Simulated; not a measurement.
# 79SiO₂–7BaO–7CaO–7Na₂O (mol %) glass: distribution of bond angles

A 79SiO₂–7BaO–7CaO–7Na₂O (mol %) glass at 2.93 g/cm³. The cell comes from a melt at 4000 K, run with the pair potential of Pedone and co-workers (2006) and cooled to 300 K at 50 K/ps. After that cell and atoms were relaxed with LDA, which took the density from 2.72 to 2.93 g/cm³.

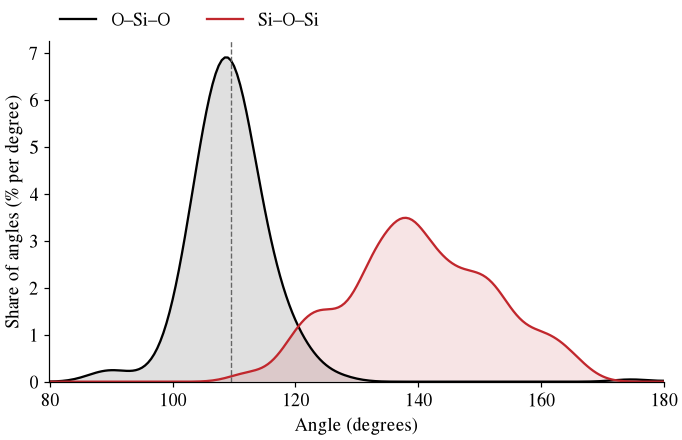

The O–Si–O angles average 109.3° with a standard deviation of 7.0°; 45 of the 46 Si atoms have four neighbours, and a regular tetrahedron has 109.5° (dashed). The Si–O–Si angles average 140.3° with a standard deviation of 11.9°. So the units are much alike, while the way they join varies: that is where the disorder of the network sits. The curves are smoothed by 3°.

Values given without a source come from calculations.

The run (cell relaxation, LDA, Ba2Na4Ca2Si23O52, 166 atoms, k-mesh 1×1×1, cutoff 420 eV) took 27 min on 4 threads of Arm Neoverse V2, shared host.
